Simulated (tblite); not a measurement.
# C3H4ClF (3-chloro-2-fluoroprop-1-ene): GFN2-xTB

Aim: the electronic atomisation energy of C3H4ClF (3-chloro-2-fluoroprop-1-ene) at GFN2-xTB, from 5 runs. 

Program for the calculation: tblite 0.8.0.

20 further runs of the same task are left out: 20 set aside as unsound or not needed.

### 1 The molecule

C3H4ClF: 9 atoms, total charge 0, spin state singlet. As SMILES, `C=C(F)CCl`. The shape was relaxed beforehand at GFN2-xTB. This is one conformer, not always the lowest.

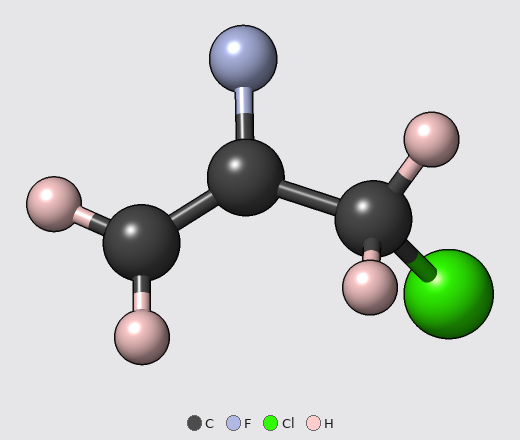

Viewed from a chosen angle; carbon dark grey, fluorine light blue, chlorine green, hydrogen pink.

### 2 The harmonic vibrations at GFN2-xTB

The input, molecule.xyz:

```xyz
9

C     -0.470095     0.820636     1.066907
C      0.393059     0.163084     0.314989
F      1.718730     0.347286     0.498366
C      0.083916    -0.797427    -0.780518
Cl    -0.113160     0.090448    -2.335646
H     -0.138184     1.507455     1.824063
H     -1.526379     0.688686     0.932576
H     -0.852371    -1.320363    -0.598097
H      0.904485    -1.499815    -0.922638
```

The input, script.py:

```python
import json
import numpy as np
from tblite.interface import Calculator
from tblite.interface import symbols_to_numbers
from ase.data import atomic_masses

symbols = list(map(str, np.loadtxt("molecule.xyz", skiprows=2, usecols=0, dtype=str, ndmin=1)))
numbers = np.array(symbols_to_numbers(symbols))
positions = np.loadtxt("molecule.xyz", skiprows=2, usecols=(1, 2, 3), ndmin=2) / 0.5291772

calculator = Calculator("GFN2-xTB", numbers, positions, charge=0, uhf=0)
calculator.set("verbosity", 0)
calculator.set("accuracy", 0.01)
res = calculator.singlepoint()
h = 0.005  # bohr
n = positions.size
H, D = np.zeros((n, n)), np.zeros((n, 3))
for a in range(n):
    g, d = [], []
    for sign in (1, -1):
        x = positions.ravel().copy()
        x[a] += sign * h
        calculator.update(x.reshape(-1, 3))
        y = calculator.singlepoint()
        g.append(y.get('gradient').ravel())
        d.append(y.get('dipole'))
    H[a], D[a] = (g[0] - g[1]) / (2 * h), (d[0] - d[1]) / (2 * h)
mass = np.repeat(atomic_masses[numbers], 3)
H = (H + H.T) / 2 / np.sqrt(np.outer(mass, mass))
# project out translations and rotations
com = positions - atomic_masses[numbers] @ positions / atomic_masses[numbers].sum()
T = [np.tile(v, len(numbers)) for v in np.eye(3)] + [np.cross(com, v).ravel() for v in np.eye(3)]
U, sv, _ = np.linalg.svd((np.array(T) * np.sqrt(mass)).T)
Q = U[:, (sv > 1e-3 * sv.max()).sum():]
w, V = np.linalg.eigh(Q.T @ H @ Q)
freq = np.sign(w) * np.sqrt(np.abs(w)) * 5140.487
inten = (((Q @ V).T / np.sqrt(mass)) @ D) ** 2
inten = inten.sum(axis=1) * 974.88
print(f"E = {res.get('energy'):.8f} Eh, max gradient {np.abs(res.get('gradient')).max():.2e} Eh/bohr")
print("mode   frequency/cm^-1   IR/(km/mol)")
for i, (v, s) in enumerate(zip(freq, inten), 1):
    print(f"{i:4d} {v:14.2f} {s:14.3f}")
zpe = freq[freq > 0].sum() / 2 / 219474.63
print(f"imaginary modes: {(freq < -10).sum()}, zero-point energy {zpe:.6f} Eh = {zpe * 2625.4996:.4f} kJ/mol")
out = {k: np.asarray(res.get(k)).tolist() for k in ("energy", "gradient", "charges", "dipole", "orbital-energies", "orbital-occupations")}
out.update(symbols=symbols, positions=(positions * 0.529177210903).tolist(), frequencies=freq.tolist(), intensities=inten.tolist(), zpe=zpe)
json.dump(out, open("results.json", "w"))
```

Command:

```bash
$ python script.py
```

Log:

```text
E = -17.70977351 Eh, max gradient 2.62e-05 Eh/bohr
mode   frequency/cm^-1   IR/(km/mol)
   1          42.03          2.645
   2         177.34          1.231
   3         360.42          1.654
   4         433.98          8.715
   5         542.81          3.184
   6         693.32         17.270
   7         741.82          1.682
   8         863.14         17.924
   9         885.13         32.568
  10         910.12         26.126
  11         938.79          9.317
  12        1101.30         11.072
  13        1202.92         30.093
  14        1239.35         78.063
  15        1363.80          0.404
  16        1409.66          8.053
  17        1716.60         65.622
  18        2995.29          0.256
  19        3009.44          0.427
  20        3136.23          0.141
  21        3177.42          8.078
imaginary modes: 0, zero-point energy 0.061376 Eh = 161.1424 kJ/mol
```

It took 0.97 s on 1 thread of Intel Xeon at 2.50GHz (Skylake/Cascade Lake), shared host.

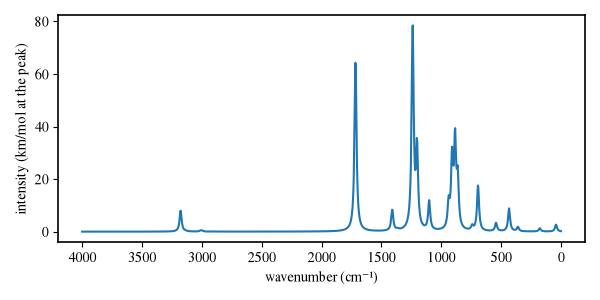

Harmonic infrared spectrum, unscaled, lines broadened by 10 cm⁻¹.

### 3 The C atom: the energy at GFN2-xTB

The input, input.xyz:

```xyz
1
start geometry
C      0.000000     0.000000     0.000000
```

The input, job.py:

```python
import json
import numpy as np
from tblite.interface import Calculator
from tblite.interface import symbols_to_numbers

symbols = list(map(str, np.loadtxt("input.xyz", skiprows=2, usecols=0, dtype=str, ndmin=1)))
numbers = np.array(symbols_to_numbers(symbols))
positions = np.loadtxt("input.xyz", skiprows=2, usecols=(1, 2, 3), ndmin=2) / 0.52917721

tb = Calculator("GFN2-xTB", numbers, positions, charge=0, uhf=2)
tb.set("verbosity", 0)
tb.set("accuracy", 0.1)
tb.add("spin-polarization", 1.0)
sp = tb.singlepoint()

print(f"total energy: {sp.get('energy') * 27.211386:.8f} eV")
eps = np.atleast_2d(sp.get("orbital-energies")) * 27.211386
occ = np.atleast_2d(sp.get("orbital-occupations"))
filled = occ.sum(axis=0) if eps.shape[0] == 1 else occ[0]
homo = np.nonzero(filled > 0.5)[0].max()
print("  MO   occupation   energy/eV")
for i in range(max(0, homo - 4), min(eps.shape[1], homo + 5)):
    print(f"{i + 1:4d} {filled[i]:10.4f} {eps[0, i]:12.4f}")
mu = sp.get("dipole") * 2.541746
print(f"|mu|: {np.linalg.norm(mu):.4f} D, components " + " ".join(f"{c:.4f}" for c in mu))
q = sp.get("charges")
print("Charges:", " ".join(f"{s}{i + 1}={c:+.4f}" for i, (s, c) in enumerate(zip(symbols, q))))
out = {k: np.asarray(sp.get(k)).tolist() for k in ("energy", "gradient", "charges", "dipole", "orbital-energies", "orbital-occupations")}
out.update(symbols=symbols, positions=(positions * 0.529177210903).tolist())
json.dump(out, open("results.json", "w"))
```

Run the same way, it converges to -1.83865 Eh (log not shown).

### 4 The Cl atom: the energy at GFN2-xTB

The input, calc.py:

```python
# GFN2-xTB single point with ASE
import json
import numpy as np
from ase import Atom, Atoms
from tblite.ase import TBLite
from ase.units import kcal, mol as mol_
from ase.units import Debye

atoms = Atoms([
    Atom("Cl", (0.000000, 0.000000, 0.000000)),
])
start = atoms.get_positions()

atoms.calc = TBLite(
    method="GFN2-xTB",
    charge=0,
    multiplicity=2,
    accuracy=0.1,
    spin_polarization=1.0,
)
print(f"Potential energy: {atoms.get_potential_energy() / (kcal / mol_):.6f} kcal/mol")
print(f"Dipole: {np.linalg.norm(atoms.get_dipole_moment()) / Debye:.4f} D")
for a, q in zip(atoms, atoms.get_charges()):
    print(f"{a.symbol}{a.index + 1} {q:+.4f}")
json.dump(dict(energy=atoms.get_potential_energy(), forces=atoms.get_forces().tolist(), dipole=atoms.get_dipole_moment().tolist(), charges=atoms.get_charges().tolist(),
               symbols=atoms.get_chemical_symbols(), start=start.tolist(), final=atoms.positions.tolist()), open("results.json", "w"))
```

Command:

```bash
$ python calc.py
```

Log:

```text
------------------------------------------------------------
  cycle        total energy    energy error   density error
------------------------------------------------------------
      1     -4.490550136070  -4.4905501E+00   2.0412415E-01
      2     -4.490550136070   0.0000000E+00   1.2247449E-01
      3     -4.490550136070   0.0000000E+00   7.3477345E-06
      4     -4.490550136070   0.0000000E+00   5.7335701E-15
------------------------------------------------------------

 total:                                   0.001 sec
Potential energy: -2817.862753 kcal/mol
Dipole: 0.0000 D
Cl1 -0.0000
```

Wall time 0.28 s (1 thread of Intel Xeon at 2.50GHz (Skylake/Cascade Lake), shared host).

### 5 The F atom: the energy at GFN2-xTB

The input, calc.py:

```python
import json
import numpy as np
from ase import Atom, Atoms
from tblite.ase import TBLite
from ase.units import kcal, mol as mol_
from ase.units import Debye

system = Atoms([
    Atom("F", (0.000000, 0.000000, 0.000000)),
])
start = system.get_positions()

system.calc = TBLite(
    method="GFN2-xTB",
    charge=0,
    multiplicity=2,
    accuracy=0.1,
    spin_polarization=1.0,
    verbosity=0,
)
print(f"Potential energy: {system.get_potential_energy() / (kcal / mol_):.6f} kcal/mol")
print(f"Dipole: {np.linalg.norm(system.get_dipole_moment()) / Debye:.4f} D")
print("Charges:", np.round(system.get_charges(), 4))
json.dump(dict(energy=system.get_potential_energy(), forces=system.get_forces().tolist(), dipole=system.get_dipole_moment().tolist(), charges=system.get_charges().tolist(),
               symbols=system.get_chemical_symbols(), start=start.tolist(), final=system.positions.tolist()), open("results.json", "w"))
```

Command:

```bash
$ python calc.py
```

Log:

```text
Potential energy: -2908.068702 kcal/mol
Dipole: 0.0000 D
Charges: [0.]
```

It took 0.45 s on 1 thread of Intel Xeon at 2.50GHz (Skylake/Cascade Lake), shared host.

### 6 The H atom: the energy at GFN2-xTB

The input, run.py:

```python
# GFN2-xTB single point with ASE
import json
import numpy as np
from ase import Atom, Atoms
from tblite.ase import TBLite
from ase.units import kcal, mol as mol_
from ase.units import Debye

atoms = Atoms([
    Atom("H", (0.000000, 0.000000, 0.000000)),
])
start = atoms.get_positions()

atoms.calc = TBLite(
    method="GFN2-xTB",
    multiplicity=2,
    accuracy=0.1,
    spin_polarization=1.0,
)
print(f"E: {atoms.get_potential_energy() / (kcal / mol_):.6f} kcal/mol")
print(f"Dipole: {np.linalg.norm(atoms.get_dipole_moment()) / Debye:.4f} D")
print("Charges:", np.round(atoms.get_charges(), 4))
json.dump(dict(energy=atoms.get_potential_energy(), forces=atoms.get_forces().tolist(), dipole=atoms.get_dipole_moment().tolist(), charges=atoms.get_charges().tolist(),
               symbols=atoms.get_chemical_symbols(), start=start.tolist(), final=atoms.positions.tolist()), open("results.json", "w"))
```

Run the same way, it converges to -0.42930 Eh (log not shown).

### 7 What came out

Level: GFN2-xTB.

```
                                     quantity         value
                       molecule: total energy  -17.70977 Eh
                      molecule: dipole moment        2.42 D
                        molecule: HOMO energy     -11.52 eV
                        molecule: LUMO energy      -6.79 eV
                      molecule: HOMO–LUMO gap       4.72 eV
           molecule: largest force on an atom    0.002 eV/Å
         molecule: lowest harmonic wavenumber       42 cm⁻¹
        molecule: highest harmonic wavenumber     3177 cm⁻¹
                  molecule: zero-point energy  161.1 kJ/mol
                         C atom: total energy   -1.83865 Eh
                        C atom: dipole moment        0.00 D
C atom: HOMO energy (as the program lists it)     -14.11 eV
             C atom: largest force on an atom    0.000 eV/Å
                        Cl atom: total energy   -4.49055 Eh
                       Cl atom: dipole moment        0.00 D
            Cl atom: largest force on an atom    0.000 eV/Å
                         F atom: total energy   -4.63430 Eh
                        F atom: dipole moment        0.00 D
             F atom: largest force on an atom    0.000 eV/Å
                         H atom: total energy   -0.42930 Eh
                        H atom: dipole moment        0.00 D
             H atom: largest force on an atom    0.000 eV/Å
                electronic atomisation energy     36.784 eV
```

**Reading.** Taking the molecule apart into free atoms costs 36.78 eV (3549 kJ/mol), before zero-point energy and without spin-orbit coupling. Tight-binding and semi-empirical models aren't fitted to free atoms, so this value can be far from the true one. All 21 modes (molecule) are real, so the shape is a minimum at this level.
